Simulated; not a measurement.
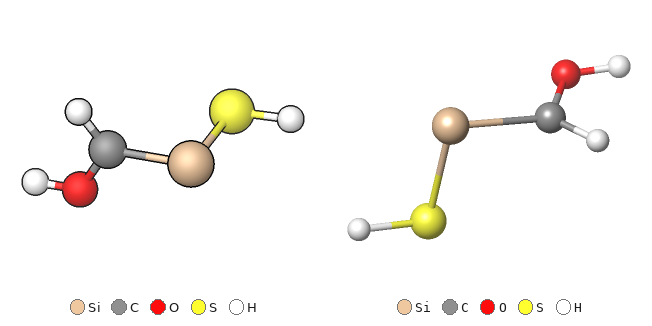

Both panels show the same species.

State: charge +1, singlet. The computed structure is the end point of a PBE0-D4/def2-TZVP optimisation. No frequency run is at hand to confirm it as a minimum.

Describe the molecule.

The species is CH3OSSi(+). This geometry has C1 symmetry. Coordination: 1 Si bent; 1 C trigonal planar; 1 O bent; 1 S bent.

Timing: the PBE0-D4/def2-TZVP run behind this (7 atoms in its input) needed 26 s (wall time) on 2 threads of AMD EPYC 7R13. The host was shared with other jobs. The program was a development build.
